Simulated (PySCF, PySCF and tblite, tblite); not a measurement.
**C₆H₇+: a path driven as a shift of bonds, and NMR exchange**

Aim: the barrier and rate of a shift of bonds in C₆H₇+ (`C1=CCC=C[CH+]1`), and what it does to NMR lines.

Computed with tblite 0.8.0 (tight binding) and PySCF 2.14.0 (DFT, with response routines of our own); each step states its level. Atoms count from 0 throughout.

### 1 The molecule as given

13 atoms, charge 1, multiplicity 1; geometry from: force field or distance geometry start.

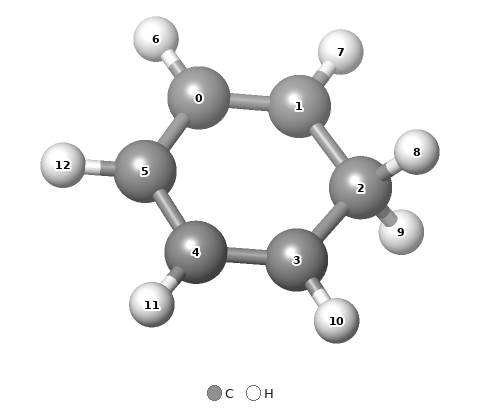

The starting geometry (carbon grey, hydrogen white), atoms numbered.

### 2 GFN2-xTB relaxation, start minimum

The job: settings as JSON, then the geometry in Å.

```
{"job": {"xc": "GFN2-xTB", "basis": "xTB", "kind": "relax"}, "charge": 1, "multiplicity": 1}
C      0.423900     0.020200    -0.217700
C      0.347800    -1.278500    -0.531200
C     -0.332100    -2.302700     0.360300
C     -0.957600    -1.703900     1.598000
C     -0.892500    -0.406100     1.914100
C     -0.209900     0.485300     0.998900
H      0.917800     0.742300    -0.861600
H      0.820300    -1.642600    -1.429900
H      0.389100    -3.070000     0.650000
H     -1.132700    -2.791300    -0.221800
H     -1.472500    -2.396100     2.275200
H     -1.341900    -0.001700     2.809000
H     -0.158300     1.542700     1.255800
```

Launch:

```sh
OMP_NUM_THREADS=1 python ens_run.py task.json out
```

The driver reads the study from task.json and runs its stages one after another.

Standard output:

```text
step      E/eV     max force
  0    -432.89161    2.749
  1    -433.06057    1.321
  2    -433.11307    0.586
  3    -433.13910    0.353
  4    -433.15408    0.221
  5    -433.15698    0.133
  6    -433.15868    0.107
  7    -433.16069    0.140
  8    -433.16181    0.103
  9    -433.16216    0.034
 10    -433.16222    0.014
 11    -433.16225    0.013
 12    -433.16226    0.010
 13    -433.16227    0.009
 14    -433.16228    0.007
 15    -433.16228    0.004
 16    -433.16229    0.003
 17    -433.16229    0.003
```

Gain 0.271 eV; displacement 0.04 Å root mean square.

### 3 Relaxed scan, to the middle

The job: settings as JSON, then the geometry in Å.

```
{"job": {"xc": "GFN2-xTB", "basis": "xTB", "coordinate": [["d", [8, 2], 1], ["d", [8, 1], -1]], "kind": "drive"}, "charge": 1, "multiplicity": 1}
C      0.393434     0.033112    -0.175582
C      0.338753    -1.295848    -0.498756
C     -0.337449    -2.253197     0.367297
C     -0.942556    -1.716585     1.579621
C     -0.869578    -0.381919     1.874448
C     -0.206035     0.489841     1.003648
H      0.896211     0.735671    -0.823398
H      0.798197    -1.663096    -1.405785
H      0.348880    -3.080057     0.622505
H     -1.090329    -2.817987    -0.210624
H     -1.452520    -2.401612     2.242439
H     -1.320640     0.007117     2.775156
H     -0.155105     1.542092     1.248057
```

Standard output:

```text
point  coordinate     E/eV
  0     -0.861     -433.12235
  1     -0.707     -433.02267
  2     -0.542     -432.89145
  3     -0.364     -432.76428
  4     -0.181     -432.68416
  5      0.000     -432.66331
```

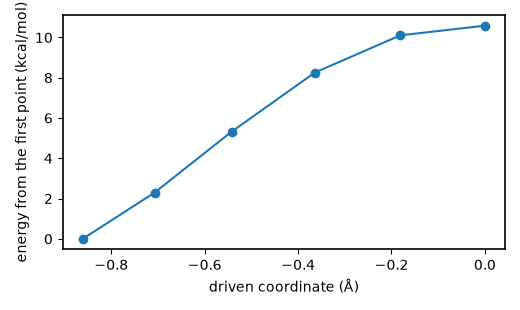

Energy along the scan.

### 4 Relaxed scan, from the middle, back

The job: settings as JSON, then the geometry in Å.

```
{"job": {"xc": "GFN2-xTB", "basis": "xTB", "coordinate": [["d", [8, 2], 1], ["d", [8, 1], -1]], "kind": "drive"}, "charge": 1, "multiplicity": 1}
C      0.439150    -0.041661    -0.122229
C      0.257011    -1.385090    -0.497018
C     -0.552128    -2.252061     0.354010
C     -1.120801    -1.718209     1.523542
C     -0.869784    -0.409163     1.878334
C     -0.100781     0.424608     1.058851
H      0.976367     0.626117    -0.779904
H      0.563483    -1.717819    -1.481552
H      0.722190    -2.199710     0.367087
H     -0.851543    -3.234230     0.009117
H     -1.778577    -2.330095     2.121281
H     -1.306638    -0.004897     2.778822
H      0.033635     1.459403     1.336989
```

Standard output:

```text
point  coordinate     E/eV
  0     -0.134     -432.67394
  1     -0.272     -432.71724
  2     -0.409     -432.79236
  3     -0.542     -432.89151
  4     -0.667     -432.99200
  5     -0.786     -433.07863
  6     -0.897     -433.13888
  7     -1.003     -433.16203
```

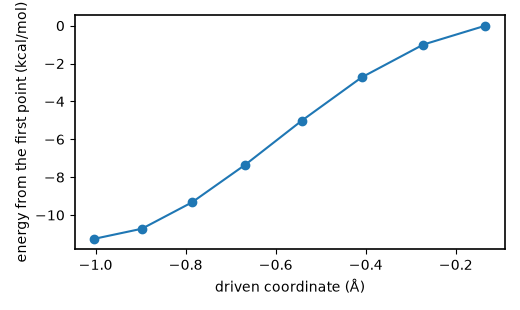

Energy along the scan.

### 5 Relaxed scan, from the middle, on

job is that of step 4.

Standard output:

```text
point  coordinate     E/eV
  0      0.134     -432.67380
  1      0.272     -432.71736
  2      0.409     -432.79252
  3      0.542     -432.89138
  4      0.667     -432.99169
  5      0.784     -433.07766
  6      0.898     -433.13895
  7      1.003     -433.16182
```

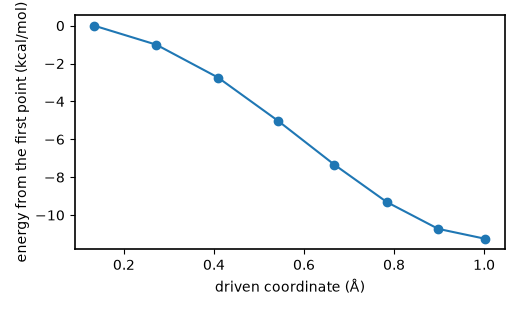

Energy along the scan.

### 6 Nudged elastic band, leg 1

The job: settings as JSON, then the geometry in Å.

```
{"job": {"xc": "GFN2-xTB", "basis": "xTB", "kind": "neb"}, "charge": 1, "multiplicity": 1}
C      0.401098     0.030847    -0.179944
C      0.345036    -1.298348    -0.501828
C     -0.336902    -2.253252     0.362393
C     -0.948793    -1.713237     1.569795
C     -0.874729    -0.378280     1.863078
C     -0.204063     0.490743     0.995070
H      0.909481     0.731112    -0.825738
H      0.807866    -1.667408    -1.406371
H      0.349638    -3.077540     0.625812
H     -1.084542    -2.822111    -0.218151
H     -1.463912    -2.396144     2.230770
H     -1.330274     0.013096     2.760447
H     -0.152676     1.543387     1.237616
```

Standard output:

```text
image   E - E0 / eV
  0       0.0000
  1       0.0408
  2       0.2446
  3       0.4990
  4       0.2378
  5       0.0395
  6      -0.0000
```

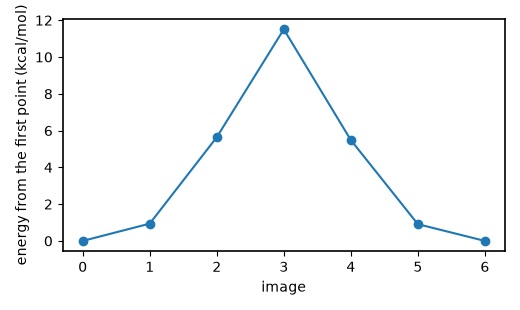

Energy along the band.

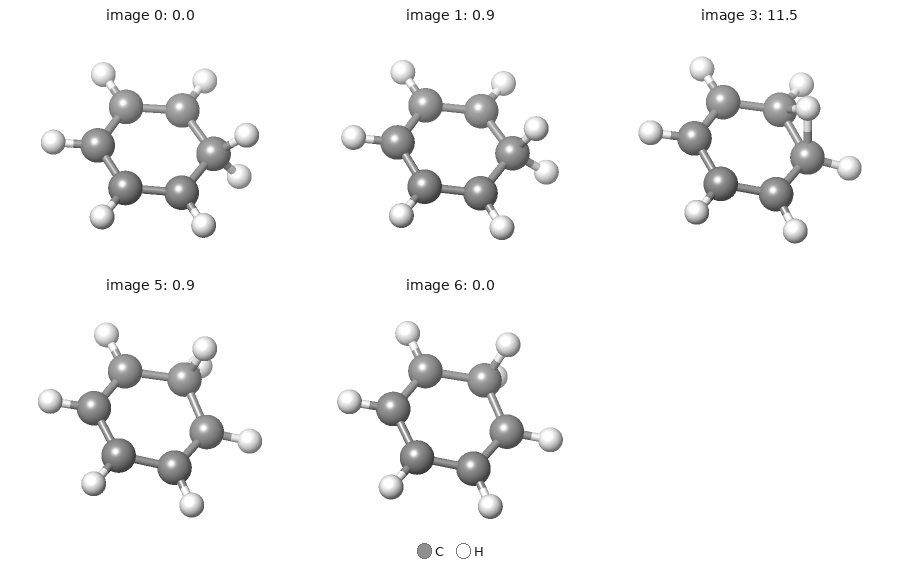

Images along the band, with energies in kcal/mol.

### 7 Saddle search, leg 1

The job: settings as JSON, then the geometry in Å.

```
{"job": {"xc": "GFN2-xTB", "basis": "xTB", "kind": "saddle"}, "charge": 1, "multiplicity": 1}
C      0.721028     0.941222    -0.775030
C      0.540302    -0.401610    -1.152637
C     -0.274262    -1.267160    -0.305519
C     -0.850274    -0.734743     0.861390
C     -0.601992     0.574386     1.217887
C      0.174734     1.406136     0.403487
H      1.257508     1.610056    -1.431582
H      0.855285    -0.735363    -2.134409
H      1.002745    -1.217115    -0.287752
H     -0.572815    -2.248142    -0.654584
H     -1.510632    -1.346871     1.457382
H     -1.048736     0.980298     2.113341
H      0.307109     2.438905     0.688026
```

Standard output:

```text
step      E/eV     max force
  0    -432.66331   0.0323
  1    -432.66360   0.0000
lowest wavenumbers (cm-1): -607.2 321.0 342.2 561.7 562.4 645.4
```

Point group Cs; 1 imaginary mode, 607i cm⁻¹, carried by H8, C2, C1. Steps downhill from it reached both ends.

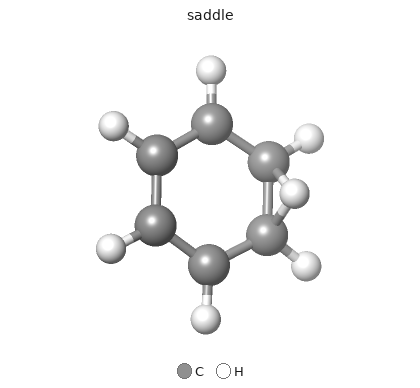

The saddle point.

### 8 DFT refinement, start: B3LYP-D3(BJ)/def2-SVP

The job: settings as JSON, then the geometry in Å.

```
{"job": {"xc": "B3LYP", "basis": "def2-SVP", "kind": "refine"}, "charge": 1, "multiplicity": 1}
C      0.393434     0.033112    -0.175582
C      0.338753    -1.295848    -0.498756
C     -0.337449    -2.253197     0.367297
C     -0.942556    -1.716585     1.579621
C     -0.869578    -0.381919     1.874448
C     -0.206035     0.489841     1.003648
H      0.896211     0.735671    -0.823398
H      0.798197    -1.663096    -1.405785
H      0.348880    -3.080057     0.622505
H     -1.090329    -2.817987    -0.210624
H     -1.452520    -2.401612     2.242439
H     -1.320640     0.007117     2.775156
H     -0.155105     1.542092     1.248057
```

Standard output:

```text
step      E/eV     max force
  0     -6324.01231   0.4737
  1     -6324.05191   0.1542
  2     -6324.05236   0.0124
```

Run time: 22 s. Hardware: 1 thread of Arm Neoverse V1, shared host; peak memory 0.57 GiB.

Relaxing gained 0.040 eV and moved the atoms by 0.02 Å on average (rms).

**DFT refinement, saddle of leg 1: B3LYP-D3(BJ)/def2-SVP**

The job: settings as JSON, then the geometry in Å.

```
{"job": {"xc": "B3LYP", "basis": "def2-SVP", "kind": "refine"}, "charge": 1, "multiplicity": 1}
C      0.718346     0.942061    -0.775760
C      0.539530    -0.401045    -1.151493
C     -0.272760    -1.269151    -0.304494
C     -0.850983    -0.735136     0.860645
C     -0.601688     0.574133     1.217360
C      0.177054     1.406398     0.405337
H      1.252749     1.611113    -1.433597
H      0.852791    -0.733673    -2.133709
H      1.001557    -1.214778    -0.284650
H     -0.567587    -2.251725    -0.652576
H     -1.515140    -1.347052     1.452626
H     -1.049746     0.979676     2.112148
H      0.315877     2.439178     0.688164
```

Standard output:

```text
step      E/eV     max force
  0     -6323.42236   0.9725
  1     -6323.51406   0.3867
  2     -6323.52214   0.0571
  3     -6323.52217   0.0319
  4     -6323.52225   0.0042
```

Run time: 37 s. Hardware: 1 thread of Arm Neoverse V1, shared host; peak memory 0.57 GiB.

Gain 0.100 eV; displacement 0.04 Å root mean square.

(Part 1 of 2 ends here.)
